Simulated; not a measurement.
**Single-point calculation of HfB₂**

- system: HfB₂ (slab, 15 atoms in the cell)
- method: DFT PBE, spin-orbit coupling, plane waves, PAW

The run did not end well. It belongs to a series of runs on one base structure; here: bands of the relaxed slab with spin-orbit coupling.

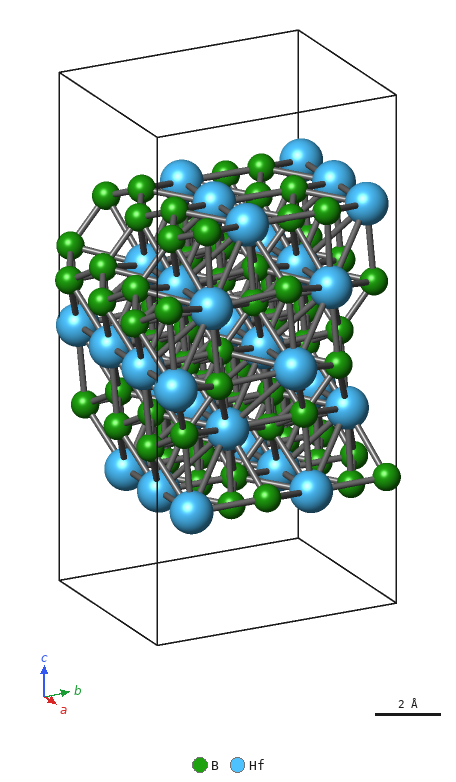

The structure as given in the input (ball-and-stick view of the 3 × 2 repeat of the cell, with the vacuum cut short, seen slightly off an axis). Near neighbours in the crystal (not all of them lie inside the picture): B has 2 B at 1.77 Å and 4 Hf at 2.42 to 2.61 Å; Hf has 9 B at 2.43 to 2.61 Å and 4 Hf at 3.15 to 3.18 Å; B has 3 B at 1.77 to 1.89 Å and 5 Hf at 2.47 to 2.58 Å; B has 3 B at 1.81 to 1.89 Å and 6 Hf at 2.48 to 2.54 Å; Hf has 12 B at 2.42 to 2.58 Å and 6 Hf at 3.13 to 3.18 Å.

**The input**
```yaml
crystal:
  lattice:
    - [3.1451685375, 0.0, 0.0]
    - [-1.5725842687, 4.4247551565, 0.0]
    - [0.0, 0.0, 24.3017225128]
  atoms:
    - { symbol: B, position: [0.3929165888, 0.7862975671, 0.3132790183] }
    - { symbol: Hf, position: [0.6861623607, 0.3724924835, 0.3233633637] }
    - { symbol: B, position: [0.9640329078, 0.927993717, 0.3344807216] }
    - { symbol: B, position: [0.0951851021, 0.1904755397, 0.3959634198] }
    - { symbol: Hf, position: [0.3782124137, 0.756542268, 0.4128522599] }
    - { symbol: B, position: [0.65976107, 0.3195472269, 0.4251365703] }
    - { symbol: B, position: [0.7862683577, 0.5726297697, 0.4854610095] }
    - { symbol: Hf, position: [0.0684102414, 0.1368203439, 0.5000000734] }
    - { symbol: B, position: [0.3505526975, 0.7010120366, 0.5145392057] }
    - { symbol: B, position: [0.4770592841, 0.9540931037, 0.5748632622] }
    - { symbol: Hf, position: [0.7586081557, 0.5170988611, 0.5871476434] }
    - { symbol: B, position: [0.0416348659, 0.0831645758, 0.6040363757] }
    - { symbol: B, position: [0.1727874129, 0.3456472156, 0.665519282] }
    - { symbol: Hf, position: [0.4506579503, 0.9011482257, 0.6766367331] }
    - { symbol: B, position: [0.7439039225, 0.4873437276, 0.6867210614] }
basis:
  ecutwfc: 420
kpoints:
  mp_grid: { grid: [12, 8, 1] }
  band_path:
    path: [[0.5, 0, 0], [0, 0, 0], [0, 0.5, 0], [0.5, 0.5, 0], [0, 0, 0]]
    npoints: 12
hamiltonian:
  xc: pbe
scf:
  occupations: { method: gaussian, width: 0.1 }
  n_extra_bands: 72
output:
  forces: true
  eigenvalues: true
  populations: true
  fatbands: true
  write_density: true
  write_potential: true
  elf: true
  volumetric_format: npy
magnetization:
  noncollinear: true
  spin_orbit: true
efield:
  axis: 3
  dipole_correction: true
  ramp_width: 0.04
```

Command:
```bash
dft run input.yaml --threads 4 --pin off --max-ram 10240MiB --backend cpu --events-out ev --progress --plain --runs-dir out
```

**What the program printed**
```
scf.n_extra_bands = 72 over 160 filled bands (N_el = 160.0): the run solves 232 bands
Engine: dft, x86_64-unknown-linux-gnu
Pseudopotentials: kind: paw_fr
Pseudopotential: B, paw_fr, valence charge 3, recommended cutoff 420 eV (normal), B.paw#standard-fr
Pseudopotential: Hf, paw_fr, valence charge 26, recommended cutoff 420 eV (normal), Hf.paw#standard-fr
Functional definition: PBE
  parameter kappa = 0.804
  parameter beta = 0.06672455060314922
  exchange = pbe_x(kappa = kappa, mu = beta*pi^2/3)
  correlation = pbe_c(beta = beta)
non-collinear run that drives no moment, with spin-orbit: no starting moment large enough to seed its density (crystal.atoms[].spin), no starting occupations that ask for one, no magnetisation constraint and no magnetic field, so the semilocal B_xc is pinned to zero
Crystal: 15 atoms, lattice volume = 338.197 Å³
Basis set: ecut = 420 eV, 6607 PW (Γ), exchange–correlation on 48×64×360 points (8 copies of the dense FFT grid, shifted against one another)
Bands: 232, of which v1, the nominal top of the filled ones, is band 160 counted from 1 (159 counted from 0)
Symmetry: 1 space group operations + 1 with time reversal
k-points: 50 of 96 (time reversal used)
Projection manifold: j_resolved (fully-relativistic pseudo-atomic orbitals)
Non-local potential: B, projectors of the file, l = 0: 2, l = 1: 4, l = 2: 2
Non-local potential: Hf, projectors of the file, l = 0: 3, l = 1: 4, l = 2: 4, l = 3: 6
PAW form: soft (Blöchl's): semilocal exchange-correlation on the pseudo side does not see the compensation charge
PAW one-centre angular grid: B, 110 points (default); XC on 64 Gauss nodes
PAW one-centre angular grid: Hf, 590 points (default); XC on 64 Gauss nodes
Initial density: superposition of atomic densities (neutral atoms: chi_scale 0, normalization atom)
Initial wavefunctions: pseudopotential atomic-orbital guess
Functional: x = pbe(κ = 0.804, μ = 0.2195149727645171), c = pbe(β = 0.06672455060314922)
SCF iter   1: F=—  HF=-80279.219228 eV  |F-HF|=—  |Δ(HF+E_count)|=         —  Δρ=6.01e-2  dr2=3.61e1  dr2_m=0.00e0 (ungated)  ethr=3.10e-3  |M|=0.00e0 ∫|m|=0.00e0 μB  |m|>n=0.0e0 m-floor=0.0e0 τ_xc=0.0e0  β_m=1.00  p=0.000 e·Å  D=1.43e-12 V/Å  ΔV_dip=-0.00 eV  dr2_dipole=2.20e-6  V_vac-E_F(+/−)=8.65/8.65 eV  ⟨swp⟩=7.2  Hψ=64001  notcnv=0  defer=1225
efield: sawtooth ramp at fractional position 0.9800 (placed from the atoms, in the widest stretch of the axis that holds none; the zero of the levels goes with the place), width 0.0400; the density the first Hamiltonian is built on has a dipole p = 0.000 e·Å; the dipole correction subtracts the counter field D = 1.43e-12 V/Å, which shifts the + side's vacuum level by -0.00 eV against the − side's; the planar-averaged density in the ramp window peaks in size at 5.1e-8 e/Å³
preconditioner: auto → LDOS  [metal: Δε(μ)=0.004 eV  Ē_g=16.398 eV  σ=0.100 eV  W_gap=0.02  n_scr=84 (ndim 8)  ℏωp=23.9 eV  f_vac=0.487  D(μ)=4.22/eV (n_scr^D=16)  β→1.0]
spin=Noncollinear: LDOS preconditioning applied to the charge; magnetization (m_x, m_y, m_z) channels mix plain (no charge-response kernel on spin).
SCF iter   2: F=—  HF=-80271.874266 eV  |F-HF|=—  |Δ(HF+E_count)|=    7.34e0  Δρ=4.29e-2  dr2=1.13e1  dr2_m=0.00e0 (ungated)  ethr=3.10e-3  |M|=0.00e0 ∫|m|=0.00e0 μB  |m|>n=0.0e0 m-floor=0.0e0 τ_xc=0.0e0  β_m=0.82  p=-0.001 e·Å  D=-5.98e-4 V/Å  ΔV_dip=0.01 eV  dr2_dipole=1.79e-4  V_vac-E_F(+/−)=3.77/3.75 eV  ⟨swp⟩=3.8  Hψ=23923  notcnv=0  defer=3214
SCF iter   3: F=—  HF=-80269.544487 eV  |F-HF|=—  |Δ(HF+E_count)|=    2.33e0  Δρ=1.11e-2  dr2=1.09e0  dr2_m=0.00e0 (ungated)  ethr=3.10e-3  |M|=0.00e0 ∫|m|=0.00e0 μB  |m|>n=0.0e0 m-floor=0.0e0 τ_xc=0.0e0  β_m=0.68  p=-0.000 e·Å  D=-2.23e-4 V/Å  ΔV_dip=0.01 eV  dr2_dipole=2.38e-6  V_vac-E_F(+/−)=5.10/5.09 eV  ⟨swp⟩=3.0  Hψ=21830  notcnv=0  defer=3236
SCF iter   4: F=—  HF=-80269.126542 eV  |F-HF|=—  |Δ(HF+E_count)|=   4.18e-1  Δρ=3.70e-3  dr2=1.40e-1  dr2_m=0.00e0 (ungated)  ethr=6.84e-4  |M|=0.00e0 ∫|m|=0.00e0 μB  |m|>n=0.0e0 m-floor=0.0e0 τ_xc=0.0e0  β_m=0.69  p=-0.000 e·Å  D=-8.29e-5 V/Å  ΔV_dip=0.00 eV  dr2_dipole=3.65e-6  V_vac-E_F(+/−)=4.68/4.68 eV  ⟨swp⟩=2.3  Hψ=20768  notcnv=0  defer=3234
SCF iter   5: F=—  HF=-80269.108614 eV  |F-HF|=—  |Δ(HF+E_count)|=   1.79e-2  Δρ=1.29e-3  dr2=6.00e-3  dr2_m=0.00e0 (ungated)  ethr=8.72e-5  |M|=0.00e0 ∫|m|=0.00e0 μB  |m|>n=0.0e0 m-floor=0.0e0 τ_xc=0.0e0  β_m=0.62  p=-0.000 e·Å  D=-4.72e-5 V/Å  ΔV_dip=0.00 eV  dr2_dipole=3.82e-8  V_vac-E_F(+/−)=4.30/4.30 eV  ⟨swp⟩=3.1  Hψ=17447  notcnv=0  defer=3234
SCF iter   6: F=—  HF=-80269.106615 eV  |F-HF|=—  |Δ(HF+E_count)|=   2.00e-3  Δρ=4.41e-4  dr2=8.54e-4  dr2_m=0.00e0 (ungated)  ethr=3.75e-6  |M|=0.00e0 ∫|m|=0.00e0 μB  |m|>n=0.0e0 m-floor=0.0e0 τ_xc=0.0e0  β_m=0.67  p=-0.000 e·Å  D=-2.46e-5 V/Å  ΔV_dip=0.00 eV  dr2_dipole=1.63e-7  V_vac-E_F(+/−)=4.27/4.27 eV  ⟨swp⟩=2.8  Hψ=21025  notcnv=0  defer=3234
SCF iter   7: F=—  HF=-80269.106995 eV  |F-HF|=—  |Δ(HF+E_count)|=   3.80e-4  Δρ=1.64e-4  dr2=1.42e-4  dr2_m=0.00e0 (ungated)  ethr=5.33e-7  |M|=0.00e0 ∫|m|=0.00e0 μB  |m|>n=0.0e0 m-floor=0.0e0 τ_xc=0.0e0  β_m=0.72  p=-0.000 e·Å  D=-1.29e-5 V/Å  ΔV_dip=0.00 eV  dr2_dipole=2.28e-8  V_vac-E_F(+/−)=4.26/4.26 eV  ⟨swp⟩=2.6  Hψ=16018  notcnv=0  defer=3234
SCF iter   8: F=—  HF=-80269.107079 eV  |F-HF|=—  |Δ(HF+E_count)|=   8.34e-5  Δρ=4.83e-5  dr2=1.15e-5  dr2_m=0.00e0 (ungated)  ethr=8.86e-8  |M|=0.00e0 ∫|m|=0.00e0 μB  |m|>n=0.0e0 m-floor=0.0e0 τ_xc=0.0e0  β_m=0.72  p=-0.000 e·Å  D=-4.79e-6 V/Å  ΔV_dip=0.00 eV  dr2_dipole=2.48e-10  V_vac-E_F(+/−)=4.25/4.25 eV  ⟨swp⟩=3.0  Hψ=15842  notcnv=0  defer=3234
SCF iter   9: F=—  HF=-80269.106925 eV  |F-HF|=—  |Δ(HF+E_count)|=   1.54e-4  Δρ=2.29e-5  dr2=2.27e-6  dr2_m=0.00e0 (ungated)  ethr=7.22e-9  |M|=0.00e0 ∫|m|=0.00e0 μB  |m|>n=0.0e0 m-floor=0.0e0 τ_xc=0.0e0  β_m=0.67  p=-0.000 e·Å  D=-1.51e-6 V/Å  ΔV_dip=0.00 eV  dr2_dipole=1.48e-11  V_vac-E_F(+/−)=4.24/4.24 eV  ⟨swp⟩=3.3  Hψ=24438  notcnv=0  defer=3234
SCF iter  10: F=—  HF=-80269.106925 eV  |F-HF|=—  |Δ(HF+E_count)|=   5.09e-7  Δρ=8.74e-6  dr2=4.46e-7  dr2_m=0.00e0 (ungated)  ethr=1.42e-9  |M|=0.00e0 ∫|m|=0.00e0 μB  |m|>n=0.0e0 m-floor=0.0e0 τ_xc=0.0e0  β_m=0.62  p=-0.000 e·Å  D=-4.74e-7 V/Å  ΔV_dip=0.00 eV  dr2_dipole=1.86e-10  V_vac-E_F(+/−)=4.24/4.24 eV  ⟨swp⟩=2.9  Hψ=17942  notcnv=0  defer=3234
SCF iter  11: F=-80269.106926 eV  HF=-80269.106925 eV  |F-HF|=4.29e-8  |Δ(HF+E_count)|=   1.52e-7  Δρ=2.74e-6  dr2=2.57e-8  dr2_m=0.00e0 (ungated)  ethr=6.25e-11  |M|=0.00e0 ∫|m|=0.00e0 μB  |m|>n=0.0e0 m-floor=0.0e0 τ_xc=0.0e0  p=0.000 e·Å  D=1.68e-8 V/Å  ΔV_dip=-0.00 eV  dr2_dipole=1.72e-11  V_vac-E_F(+/−)=4.24/4.24 eV  ⟨swp⟩=27.5  Hψ=137701  notcnv=0
SCF 1 converged in 11 iterations: F = -80269.106926 eV  dr2 = 2.57e-8
  greatest PAW one-centre occupation: 0.998 electrons in one spin orbital (limit 2), on the Hf atom at site 1 (counted from 0), in its partial waves of l = 0
```

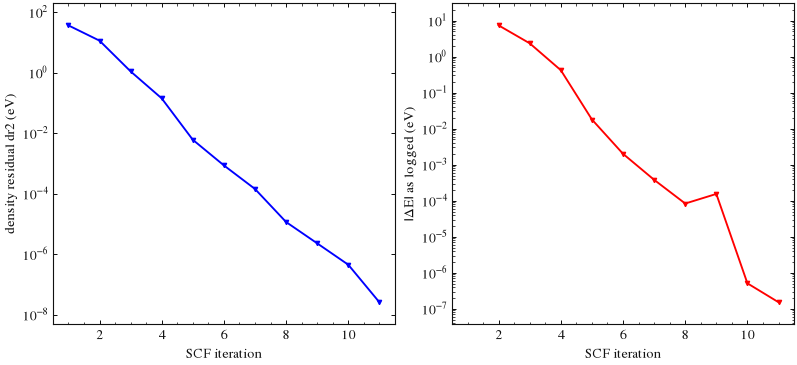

Convergence of the self-consistent field: density residual dr2 and size of the energy change against the SCF iteration. The run ended after 11 iterations.

```
NSCF: frozen V_eff on 49 k-points
```

**What the run reported**

- outcome: stopped at the time limit
- hardware: 4 threads of AMD EPYC (Zen 3), 12 GiB of memory available, shared host
- wall time: 15 min (CPU time 58 min)
- peak memory: 8.8 GiB

**Diagnosis**

The run was cut off by its time limit, so the output is incomplete.
